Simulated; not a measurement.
# Fe(100) / 5.0 Å vacuum / Al(100): current against voltage

Aim: the current through Fe(100) / 5.0 Å vacuum / Al(100) against voltage, with the density solved under bias.

Program: an electronic-structure code. Level of theory: plane-wave DFT, PBE, PAW files, collinear spin; density and current solved under bias between two reservoirs (Landauer), atoms on ideal sites. Results are calculated unless marked as measured.

## (1) Starting point

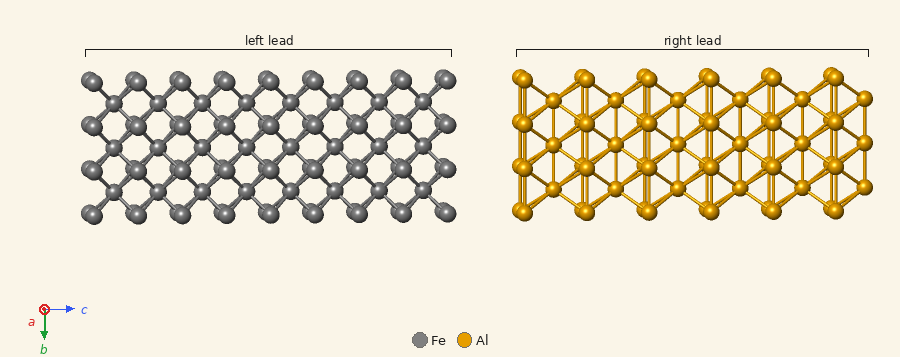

The starting structure, seen from the side, with the c axis across the page (iron grey, aluminium orange). 1×3×1 cells are drawn. Some periodic images of atoms are drawn too.

The cell holds 29 atoms: 17 Fe and 12 Al. Cell: a = 2.866 Å, b = 2.866 Å, c = 64.131 Å, α = 90.0°, β = 90.0°, γ = 90.0°. It derives from Fe and Al. Regions: left lead, 17 atoms (17 Fe); right lead, 12 atoms (12 Al). Vacuum lies along c.

## (2) Under bias

The density is solved on a 7×7 mesh with one point along the slab's normal, since vacuum closes the cell; the transmission takes a finer 14×14 mesh, because tunnelling weighs small parts of the zone. The current is taken at 300 K, and the energy step of 0.036 eV resolves that Fermi function; the density is filled with the wider smearing of 0.1 eV, which the coarser mesh needs. The outer part of each lead acts as a reservoir. Both signs of the bias are run because the two electrodes differ.

File input.yaml:

```yaml
crystal:
  lattice:
    - [2.8665, 0.0, 0.0]
    - [0.0, 2.8665, 0.0]
    - [0.0, 0.0, 64.1313703889]
  atoms:
    - { symbol: Fe, position: [0.0, 0.0, 0.10915095], spin: 3.0 }
    - { symbol: Fe, position: [0.5, 0.5, 0.131499607], spin: 3.0 }
    - { symbol: Fe, position: [0.0, 0.0, 0.153848264], spin: 3.0 }
    - { symbol: Fe, position: [0.5, 0.5, 0.176196921], spin: 3.0 }
    - { symbol: Fe, position: [0.0, 0.0, 0.198545578], spin: 3.0 }
    - { symbol: Fe, position: [0.5, 0.5, 0.220894235], spin: 3.0 }
    - { symbol: Fe, position: [0.0, 0.0, 0.243242892], spin: 3.0 }
    - { symbol: Fe, position: [0.5, 0.5, 0.265591549], spin: 3.0 }
    - { symbol: Fe, position: [0.0, 0.0, 0.287940206], spin: 3.0 }
    - { symbol: Fe, position: [0.5, 0.5, 0.310288863], spin: 3.0 }
    - { symbol: Fe, position: [0.0, 0.0, 0.33263752], spin: 3.0 }
    - { symbol: Fe, position: [0.5, 0.5, 0.354986177], spin: 3.0 }
    - { symbol: Fe, position: [0.0, 0.0, 0.377334834], spin: 3.0 }
    - { symbol: Fe, position: [0.5, 0.5, 0.399683491], spin: 3.0 }
    - { symbol: Fe, position: [0.0, 0.0, 0.422032148], spin: 3.0 }
    - { symbol: Fe, position: [0.5, 0.5, 0.444380805], spin: 3.0 }
    - { symbol: Fe, position: [0.0, 0.0, 0.466729462], spin: 3.0 }
    - { symbol: Al, position: [0.0, 0.0, 0.5446944263] }
    - { symbol: Al, position: [0.5, 0.5, 0.5761630284] }
    - { symbol: Al, position: [0.0, 0.0, 0.6076316306] }
    - { symbol: Al, position: [0.5, 0.5, 0.6391002328] }
    - { symbol: Al, position: [0.0, 0.0, 0.6705688349] }
    - { symbol: Al, position: [0.5, 0.5, 0.7020374371] }
    - { symbol: Al, position: [0.0, 0.0, 0.7335060392] }
    - { symbol: Al, position: [0.5, 0.5, 0.7649746414] }
    - { symbol: Al, position: [0.0, 0.0, 0.7964432436] }
    - { symbol: Al, position: [0.5, 0.5, 0.8279118457] }
    - { symbol: Al, position: [0.0, 0.0, 0.8593804479] }
    - { symbol: Al, position: [0.5, 0.5, 0.89084905] }
magnetization:
  spin_polarized: true
kpoints:
  mp_grid: { grid: [7, 7, 1] }
hamiltonian:
  xc: pbe
scf:
  occupations: { method: fermi_dirac, width: 0.1 }
  max_iter: 80
output:
  current_voltage:
    leads: [[7, 9], [22, 24]]
    bias: [0.8, -0.8, 1.6, -1.6]
    kmesh: [14, 14]
    de: 0.036
    electrode_ends: [16, 17]
  write_potential: true
  write_density: true
  volumetric_format: npy
  elf: true
```

The run is started by

```console
dft run input.yaml --threads 4 --pin off --max-ram 15360MiB --backend cpu --events-out ev --progress --plain --runs-dir out
```

Numbers of over 12 decimals in the logs are rounded to 6 here.

Output:

```text
Engine: dft, aarch64-unknown-linux-gnu
Pseudopotentials: kind: paw
Pseudopotential: Fe, paw, valence charge 16, recommended cutoff 420 eV (normal), Fe.paw
Pseudopotential: Al, paw, valence charge 3, recommended cutoff 420 eV (normal), Al.paw
Functional definition: PBE
  parameter kappa = 0.804
  parameter beta = 0.066725
  exchange = pbe_x(kappa = kappa, mu = beta*pi^2/3)
  correlation = pbe_c(beta = beta)
Crystal: 29 atoms, lattice volume = 526.956 Å³
Basis set: ecut = 420 eV, 10291 PW (Γ)
Bands: 216, of which v1, the nominal top of the filled ones, is band 154 counted from 1 (153 counted from 0)
Symmetry: 8 space group operations
Space group: P4mm (ITA 99), of the structure as read, at distance tolerance 8.1e-5 Å
Magnetic group: BNS 99.163 (UNI 823), of the structure as read, at distance tolerance 8.1e-5 Å
k-points: 10 of 49
Non-local potential: Fe, projectors of the file, l = 0: 3, l = 1: 2, l = 2: 3, l = 3: 1
Non-local potential: Al, projectors of the file, l = 0: 2, l = 1: 2, l = 2: 1
PAW form: soft (Blöchl's): semilocal exchange-correlation on the pseudo side does not see the compensation charge
PAW one-centre angular grid: Fe, 590 points (default); XC on 64 Gauss nodes
PAW one-centre angular grid: Al, 110 points (default); XC on 64 Gauss nodes
Starting moments: Σ|m| = 51 μB on 17 of 29 sites
Initial wavefunctions: pseudopotential atomic-orbital guess
Functional: x = pbe(κ = 0.804, μ = 0.219515), c = pbe(β = 0.066725)
SCF iter   1: F=—  HF=-82613.191379 eV  |F-HF|=—  |Δ(HF+E_count)|=         —  Δρ=4.35e-2 (↑4.35e-2 ↓3.74e-2)  dr2=5.82e2  dr2_m=4.90e0  M=41.344 μB ∫|m|=41.932 μB  β_m=0.30  ethr=3.10e-3  ⟨swp⟩=8.1  Hψ=19648  notcnv=0  defer=104
Mixer restart at iter 1: flushing history
preconditioner: auto → LDOS  [metal: Δε(μ)=0.016 eV  Ē_g=6.281 eV  σ=0.100 eV  W_gap=0.04  n_scr=150 (ndim 8)  ℏωp=21.2 eV  f_vac=0.197  D(μ)=18.79/eV (n_scr^D=158)]
spin=Collinear: LDOS preconditioning applied to the charge; magnetization (m = ρ↑ − ρ↓) channel mixes plain (no charge-response kernel on spin).
SCF iter   2: F=—  HF=-82605.780150 eV  |F-HF|=—  |Δ(HF+E_count)|=    7.41e0  Δρ=2.33e-2 (↑1.29e-2 ↓2.33e-2)  dr2=6.82e1  dr2_m=1.18e0  M=42.127 μB ∫|m|=43.230 μB  β_m=0.34  ethr=3.10e-3  ⟨swp⟩=2.6  Hψ=7470  notcnv=0  defer=332
SCF iter   3: F=—  HF=-82611.643284 eV  |F-HF|=—  |Δ(HF+E_count)|=    5.86e0  Δρ=1.32e-2 (↑1.32e-2 ↓1.31e-2)  dr2=5.84e0  dr2_m=7.36e-1  M=40.795 μB ∫|m|=42.126 μB  β_m=0.38  ethr=3.10e-3  ⟨swp⟩=2.1  Hψ=5734  notcnv=0  defer=400
SCF iter   4: F=—  HF=-82613.419813 eV  |F-HF|=—  |Δ(HF+E_count)|=    1.78e0  Δρ=8.60e-3 (↑8.60e-3 ↓8.16e-3)  dr2=2.00e1  dr2_m=2.97e-1  M=40.593 μB ∫|m|=42.094 μB  β_m=0.57  ethr=1.90e-3  ⟨swp⟩=1.8  Hψ=5468  notcnv=0  defer=430  recentre
SCF iter   5: F=—  HF=-82614.868613 eV  |F-HF|=—  |Δ(HF+E_count)|=    1.45e0  Δρ=3.84e-3 (↑3.84e-3 ↓3.09e-3)  dr2=1.14e0  dr2_m=1.89e-2  M=40.587 μB ∫|m|=42.338 μB  β_m=0.59  ethr=1.90e-3  ⟨swp⟩=1.9  Hψ=4868  notcnv=0  defer=437
SCF iter   6: F=—  HF=-82615.119839 eV  |F-HF|=—  |Δ(HF+E_count)|=   2.51e-1  Δρ=3.01e-3 (↑3.01e-3 ↓1.03e-3)  dr2=9.20e-2  dr2_m=1.34e-2  M=40.307 μB ∫|m|=42.248 μB  β_m=0.51  ethr=3.70e-4  ⟨swp⟩=2.1  Hψ=6698  notcnv=0  defer=434
SCF iter   7: F=—  HF=-82615.111520 eV  |F-HF|=—  |Δ(HF+E_count)|=   8.32e-3  Δρ=9.37e-4 (↑9.37e-4 ↓9.05e-4)  dr2=4.57e-2  dr2_m=2.74e-3  M=40.273 μB ∫|m|=42.237 μB  β_m=0.53  ethr=2.99e-5  ⟨swp⟩=2.1  Hψ=6871  notcnv=0  defer=434
SCF iter   8: F=—  HF=-82615.112149 eV  |F-HF|=—  |Δ(HF+E_count)|=   6.29e-4  Δρ=5.28e-4 (↑5.28e-4 ↓2.93e-4)  dr2=4.23e-2  dr2_m=5.76e-4  M=40.292 μB ∫|m|=42.277 μB  β_m=0.57  ethr=1.48e-5  ⟨swp⟩=1.6  Hψ=4830  notcnv=0  defer=431
SCF iter   9: F=—  HF=-82615.113740 eV  |F-HF|=—  |Δ(HF+E_count)|=   1.59e-3  Δρ=2.56e-4 (↑2.56e-4 ↓1.13e-4)  dr2=2.19e-3  dr2_m=6.01e-5  M=40.288 μB ∫|m|=42.292 μB  β_m=0.49  ethr=1.37e-5  ⟨swp⟩=1.2  Hψ=4441  notcnv=0  defer=433
SCF iter  10: F=—  HF=-82615.113889 eV  |F-HF|=—  |Δ(HF+E_count)|=   1.49e-4  Δρ=8.50e-5 (↑8.50e-5 ↓8.40e-5)  dr2=2.49e-4  dr2_m=9.20e-6  M=40.276 μB ∫|m|=42.291 μB  β_m=0.47  ethr=7.12e-7  ⟨swp⟩=2.1  Hψ=6022  notcnv=0  defer=434
SCF iter  11: F=—  HF=-82615.113889 eV  |F-HF|=—  |Δ(HF+E_count)|=   3.35e-8  Δρ=5.62e-5 (↑5.62e-5 ↓3.82e-5)  dr2=2.85e-5  dr2_m=9.16e-6  M=40.281 μB ∫|m|=42.299 μB  β_m=0.65  ethr=8.08e-8  ⟨swp⟩=2.0  Hψ=5614  notcnv=0  defer=434
SCF iter  12: F=—  HF=-82615.113897 eV  |F-HF|=—  |Δ(HF+E_count)|=   8.28e-6  Δρ=2.39e-5 (↑2.39e-5 ↓1.72e-5)  dr2=6.99e-5  dr2_m=1.35e-6  M=40.282 μB ∫|m|=42.300 μB  β_m=0.59  ethr=9.27e-9  ⟨swp⟩=2.0  Hψ=6096  notcnv=0  defer=434
SCF iter  13: F=—  HF=-82615.113897 eV  |F-HF|=—  |Δ(HF+E_count)|=   6.65e-7  Δρ=1.65e-5 (↑1.65e-5 ↓8.30e-6)  dr2=3.78e-6  dr2_m=3.62e-7  M=40.282 μB ∫|m|=42.300 μB  β_m=0.50  ethr=9.27e-9  ⟨swp⟩=2.0  Hψ=5369  notcnv=0  defer=434
SCF iter  14: F=—  HF=-82615.113897 eV  |F-HF|=—  |Δ(HF+E_count)|=   2.49e-7  Δρ=5.29e-6 (↑4.67e-6 ↓5.29e-6)  dr2=1.27e-6  dr2_m=9.85e-8  M=40.282 μB ∫|m|=42.300 μB  β_m=0.62  ethr=1.23e-9  ⟨swp⟩=2.1  Hψ=5740  notcnv=0  defer=433
SCF iter  15: F=—  HF=-82615.113897 eV  |F-HF|=—  |Δ(HF+E_count)|=   2.02e-7  Δρ=4.04e-6 (↑4.04e-6 ↓3.09e-6)  dr2=1.57e-7  dr2_m=4.66e-8  M=40.282 μB ∫|m|=42.300 μB  β_m=0.66  ethr=4.13e-10  ⟨swp⟩=1.8  Hψ=4850  notcnv=0  defer=433
SCF iter  16: F=—  HF=-82615.113897 eV  |F-HF|=—  |Δ(HF+E_count)|=   1.00e-8  Δρ=1.19e-6 (↑1.19e-6 ↓1.19e-6)  dr2=1.18e-7  dr2_m=1.68e-9  M=40.282 μB ∫|m|=42.300 μB  β_m=0.68  ethr=5.10e-11  ⟨swp⟩=2.1  Hψ=6061  notcnv=0  defer=433
SCF iter  17: F=—  HF=-82615.113897 eV  |F-HF|=—  |Δ(HF+E_count)|=   1.89e-9  Δρ=1.47e-6 (↑1.47e-6 ↓1.10e-6)  dr2=1.70e-7  dr2_m=1.17e-9  M=40.282 μB ∫|m|=42.300 μB  β_m=0.56  ethr=3.83e-11  ⟨swp⟩=2.0  Hψ=5315  notcnv=0  defer=433
SCF iter  18: F=—  HF=-82615.113897 eV  |F-HF|=—  |Δ(HF+E_count)|=  7.42e-10  Δρ=8.57e-7 (↑8.57e-7 ↓6.87e-7)  dr2=2.34e-7  dr2_m=4.56e-10  M=40.282 μB ∫|m|=42.300 μB  β_m=0.54  ethr=3.83e-11  ⟨swp⟩=1.5  Hψ=4652  notcnv=0  defer=433
SCF iter  19: F=-82615.113897 eV  HF=-82615.113897 eV  |F-HF|=7.49e-8  |Δ(HF+E_count)|=   2.46e-9  Δρ=5.92e-7 (↑5.92e-7 ↓3.91e-7)  dr2=7.25e-8  dr2_m=2.44e-10  M=40.282 μB ∫|m|=42.300 μB  ethr=3.25e-11  ⟨swp⟩=13.6  Hψ=20241  notcnv=0
SCF 1 converged in 19 iterations: F = -82615.113897 eV  dr2 = 7.25e-8
  greatest PAW one-centre occupation: 1.003 electrons in one spin orbital (limit 2), on the Fe atom at site 16 (counted from 0), in its partial waves of l = 1
bias +0 V, iteration  1: dr2 4.86e-1 eV, mean Fermi level 8.8301 eV
bias +0 V, iteration  2: dr2 2.51e-1 eV, mean Fermi level 8.8300 eV
bias +0 V, iteration  3: dr2 2.01e-3 eV, mean Fermi level 8.8231 eV
bias +0 V, iteration  4: dr2 1.23e-3 eV, mean Fermi level 8.8251 eV
bias +0 V, iteration  5: dr2 5.52e-3 eV, mean Fermi level 8.8276 eV
bias +0 V, iteration  6: dr2 2.73e-4 eV, mean Fermi level 8.8250 eV
bias +0 V, iteration  7: dr2 1.10e-4 eV, mean Fermi level 8.8256 eV
bias +0 V, iteration  8: dr2 8.31e-5 eV, mean Fermi level 8.8253 eV
bias +0 V, iteration  9: dr2 3.15e-5 eV, mean Fermi level 8.8255 eV
bias +0 V, iteration 10: dr2 3.28e-5 eV, mean Fermi level 8.8253 eV
bias +0 V, iteration 11: dr2 5.99e-6 eV, mean Fermi level 8.8255 eV
bias +0 V, iteration 12: dr2 2.40e-6 eV, mean Fermi level 8.8255 eV
bias +0 V, iteration 13: dr2 1.74e-6 eV, mean Fermi level 8.8255 eV
bias +0 V, iteration 14: dr2 3.09e-7 eV, mean Fermi level 8.8255 eV
bias +0 V, iteration 15: dr2 1.97e-8 eV, mean Fermi level 8.8255 eV
bias +0.8 V, iteration  1: dr2 5.05e2 eV, mean Fermi level 8.5857 eV
bias +0.8 V, iteration  2: dr2 1.92e2 eV, mean Fermi level 8.6580 eV
bias +0.8 V, iteration  3: dr2 3.83e0 eV, mean Fermi level 8.7996 eV
bias +0.8 V, iteration  4: dr2 3.09e-1 eV, mean Fermi level 8.8249 eV
bias +0.8 V, iteration  5: dr2 3.88e-2 eV, mean Fermi level 8.8320 eV
bias +0.8 V, iteration  6: dr2 4.30e-3 eV, mean Fermi level 8.8242 eV
bias +0.8 V, iteration  7: dr2 7.37e-3 eV, mean Fermi level 8.8291 eV
bias +0.8 V, iteration  8: dr2 2.05e-3 eV, mean Fermi level 8.8242 eV
bias +0.8 V, iteration  9: dr2 5.65e-4 eV, mean Fermi level 8.8256 eV
bias +0.8 V, iteration 10: dr2 1.31e-4 eV, mean Fermi level 8.8250 eV
bias +0.8 V, iteration 11: dr2 2.54e-5 eV, mean Fermi level 8.8251 eV
bias +0.8 V, iteration 12: dr2 1.34e-5 eV, mean Fermi level 8.8251 eV
bias +0.8 V, iteration 13: dr2 7.79e-6 eV, mean Fermi level 8.8252 eV
bias +0.8 V, iteration 14: dr2 1.10e-6 eV, mean Fermi level 8.8252 eV
bias +0.8 V, iteration 15: dr2 1.06e-6 eV, mean Fermi level 8.8252 eV
bias +0.8 V, iteration 16: dr2 4.60e-7 eV, mean Fermi level 8.8252 eV
bias +0.8 V, iteration 17: dr2 1.46e-7 eV, mean Fermi level 8.8252 eV
bias +0.8 V, iteration 18: dr2 2.04e-8 eV, mean Fermi level 8.8252 eV
bias -0.8 V, iteration  1: dr2 4.31e-2 eV, mean Fermi level 8.8286 eV
bias -0.8 V, iteration  2: dr2 1.91e-3 eV, mean Fermi level 8.8269 eV
bias -0.8 V, iteration  3: dr2 6.52e-4 eV, mean Fermi level 8.8271 eV
bias -0.8 V, iteration  4: dr2 9.00e-4 eV, mean Fermi level 8.8285 eV
bias -0.8 V, iteration  5: dr2 1.49e-4 eV, mean Fermi level 8.8275 eV
bias -0.8 V, iteration  6: dr2 1.18e-4 eV, mean Fermi level 8.8280 eV
bias -0.8 V, iteration  7: dr2 1.84e-4 eV, mean Fermi level 8.8277 eV
[...]
bias -1.6 V, iteration  9: dr2 5.14e-4 eV, mean Fermi level 8.8330 eV
bias -1.6 V, iteration 10: dr2 2.21e-5 eV, mean Fermi level 8.8331 eV
bias -1.6 V, iteration 11: dr2 6.30e-5 eV, mean Fermi level 8.8331 eV
bias -1.6 V, iteration 12: dr2 9.87e-5 eV, mean Fermi level 8.8331 eV
bias -1.6 V, iteration 13: dr2 1.62e-5 eV, mean Fermi level 8.8331 eV
bias -1.6 V, iteration 14: dr2 3.10e-5 eV, mean Fermi level 8.8331 eV
bias -1.6 V, iteration 15: dr2 3.15e-6 eV, mean Fermi level 8.8330 eV
bias -1.6 V, iteration 16: dr2 3.06e-6 eV, mean Fermi level 8.8331 eV
bias -1.6 V, iteration 17: dr2 9.57e-7 eV, mean Fermi level 8.8330 eV
bias -1.6 V, iteration 18: dr2 2.51e-7 eV, mean Fermi level 8.8330 eV
bias -1.6 V, iteration 19: dr2 1.71e-7 eV, mean Fermi level 8.8330 eV
bias -1.6 V, iteration 20: dr2 8.33e-8 eV, mean Fermi level 8.8330 eV
transmission: 226 of 2232 steps passed
transmission: 451 of 2232 steps passed
[...]
transmission: 2376 of 2376 steps passed
WARN: The output density's exchange-correlation potential varies sharply where the density is thin. Do not read a vacuum level from v_tot or v_xc, or from such a field of the output density. On a cell that repeats whose density bears no net charge and no dipole along the vacuum's axis use v_es (v_loc + v_h of the components); under efield.dipole_correction with no amplitude use v_es + v_field, which holds any externa [...]
SCF converged after 19 iterations
Magnetization: 40.2817 μB (174.1409 up, 133.8591 down)
Absolute magnetization: 42.3007 μB (∫|ρ↑−ρ↓|, with the PAW one-centre terms)
Spin contamination: 0.9462 ħ² per cell (⟨S²⟩ above its minimum at these occupations)
Per-site moments (μB) at R_I (Å): [(2.984374, 1.024016), (2.415923, 1.024016), (2.413837, 1.024016), (2.293279, 1.024016), (2.296644, 1.024016), (2.276245, 1.024016), (2.279874, 1.024016), (2.271734, 1.024016), (2.276164, 1.024016), (2.271824, 1.024016), (2.279610, 1.024016), (2.276677, 1.024016), (2.295743, 1.024016), (2.293812, 1.024016), (2.411759, 1.024016), (2.415555, 1.024016), (2.990438, 1.024016), (0.00019179 [...]
Free energy (F): -82615.113897 eV
Harris-Foulkes:  -82615.113897 eV  (|F-HF|=7.49e-8)
Internal energy: -82614.380709 eV  (E = F + TS)
E sigma→0 (E₀):  -82614.747303 eV
Entropy (-TS):   -0.733187 eV (-25.282 meV/atom)
Fermi energy:    8.828796 eV
--- Per-component energies (eV) ---
  E_band       = -6062.547232
  E_kinetic    = 6197.736553
  E_local      = -2692582.671129  (includes V_loc(G=0)·N_el)
  E_nonlocal   = 3860.553755
  E_hartree    = 1342256.112789
  E_xc         = -2465.254208
  E_vxc        = -2906.885414  (∫ρ·V_xc dr)
  E_paw        = -28846.618598  (= ΣΔE_a)
  E_vpaw       = -5143.040030  (= ΣTr[D̂ρ^β])
  E_aug_tail   = 0.013098  (compensation charges beyond the density's cutoff)
  E_ewald      = 1288965.747030
  E_smearing   = -0.733187  (= −TS)
  E_closure    = -0.000000  (closes the sum)
  Σ components = -82615.113897   (vs F -82615.113897, Δ=0.00e0)
--- Band table (eV; the first three rows and the last of 20) ---
  k-point 0 ↑: bands = [... 150 lower, 7.7628, 7.7972, 7.8184, 7.8531, 7.8976, 7.8976, 7.9389, 8.0286, ... 58 higher]
  k-point 1 ↑: bands = [... 150 lower, 7.7716, 7.7731, 7.7896, 7.7941, 7.8033, 7.8731, 7.9157, 8.0064, ... 58 higher]
  k-point 2 ↑: bands = [... 150 lower, 7.6180, 7.6277, 7.6323, 7.6856, 7.6922, 7.7295, 7.7575, 7.7974, ... 58 higher]
  k-point 9 ↓: bands = [... 150 lower, 10.2845, 10.2888, 10.2957, 10.3502, 10.3629, 10.4111, 10.4391, 10.4575, ... 58 higher]
--- Current–voltage curve ---
  leads      : [7, 9] from 7.00 to 29.93 and [22, 24] from 34.93 to 57.13 Å, reservoirs outside 21.59 and 43.00
  electrodes : end at 29.93 and 34.93 Å
  density    : 261 bands, filled at a thermal energy of 1.000e-1 eV; current at 300 K
  bias (V)   current (A)   every other point   every other energy   edges, levels   drop (V)   electrons moved   misfit (meV)   iterations
        +0      0.0000e0            0.0000e0             0.0000e0        0.0000e0     +0.000            0.00e0           47.5   15
      +0.8     2.7913e-6           3.0130e-6            2.7959e-6       1.7753e-8     +0.770           1.42e-2           50.5   18
      -0.8    -3.3859e-6          -2.3786e-6           -3.3843e-6       5.0357e-8     -0.778          -1.30e-2           46.3   14
      +1.6     5.0626e-6           5.1313e-6            5.0975e-6       9.4874e-8     +1.547           2.96e-2           51.2   14
      -1.6    -6.1453e-6          -5.1969e-6           -6.1351e-6       2.5726e-8     -1.545          -2.59e-2           45.9   20
  At 0 V the conductance is 3.0618e-6 S, 3.7262e13 S/m².
```

Run time: 52 min. Hardware: 4 threads of Arm Neoverse V1, shared host; peak memory 4.8 GiB; 3.2 h of CPU time.

Numbers from this step:

- free energy: -82615.1139 eV
- energy at zero smearing: -82614.7473 eV
- Fermi energy: 8.829 eV
- magnetization: 40.28 μB
- absolute magnetization: 42.30 μB
- conductance at 0 V: 3.73e13 S/m²
- conductance at 0 V per cell: 0.03952 G₀
- current at 0.8 V: 2.79e-6 A
- voltage drop at 0.8 V: 0.7698 V
- current at -0.8 V: -3.39e-6 A
- voltage drop at -0.8 V: -0.7779 V
- current at 1.6 V: 5.06e-6 A
- voltage drop at 1.6 V: 1.547 V
- current at -1.6 V: -6.15e-6 A
- voltage drop at -1.6 V: -1.545 V
- cell area: 8.217 Å²

Cell area 8.217 Å². The current through one cell by bias:

```
bias (V)  I (μA)  current ampere up (μA)  current_ampere down (μA)
   -1.60   -6.15                   -2.80                     -3.35
   -0.80   -3.39                   -1.55                     -1.84
    0.00       0                       0                         0
    0.80    2.79                    1.66                      1.13
    1.60    5.06                    3.00                      2.06
```

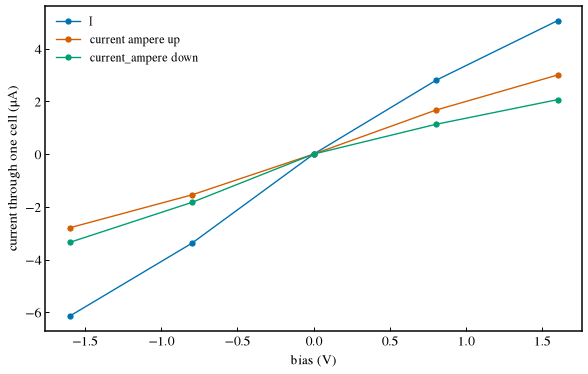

Current through one cell, plotted against bias.

Curves for up to five of the biases; the window between the two Fermi levels is ±V/2. Table of transmission per spin, zone mean, spin up by energy, zero at the mean Fermi level; read off at these points:

```
energy (eV)     0 V   0.8 V  -0.8 V   1.6 V  -1.6 V
      -1.00       -       -       -  0.0410  0.0149
      -0.80       -       -       -  0.0125  0.0179
      -0.60       -  0.0257  0.0251  0.0181  0.0207
      -0.40       -  0.0240  0.0231  0.0145  0.0212
      -0.20  0.0556  0.0424  0.0465  0.0473  0.0340
       0.00  0.0391  0.0636  0.0505  0.0509  0.0351
       0.14  0.0567  0.0738  0.0605  0.0520  0.0527
       0.20  0.0743  0.0613  0.0665  0.0542  0.0748
       0.40       -  0.0839  0.0543  0.0808  0.0585
       0.47       -  0.0905  0.0618  0.0808  0.0654
       0.58       -  0.0798  0.0951  0.0771  0.0678
       0.60       -  0.0837  0.0948  0.0774  0.0643
       0.80       -       -       -  0.0909  0.0711
       1.00       -       -       -   0.112  0.0866
       1.04       -       -       -   0.127  0.0827
```

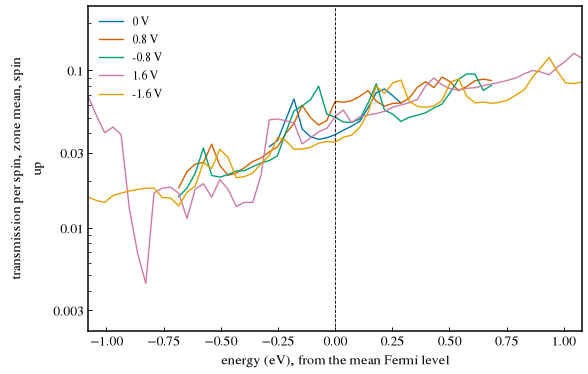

Transmission per spin, zone mean, spin up against energy.

(Part 1 of 2 ends here.)

[Logs are printed without paths, hosts, clocks, repeated set-up lines and the standing remarks that a program may print on its own settings, such as how far it seeks lower states.]

[Hosts, paths, dates, database ids (printed as entryN), source tags and the programs' standing remarks are cut or masked in the printed files.]
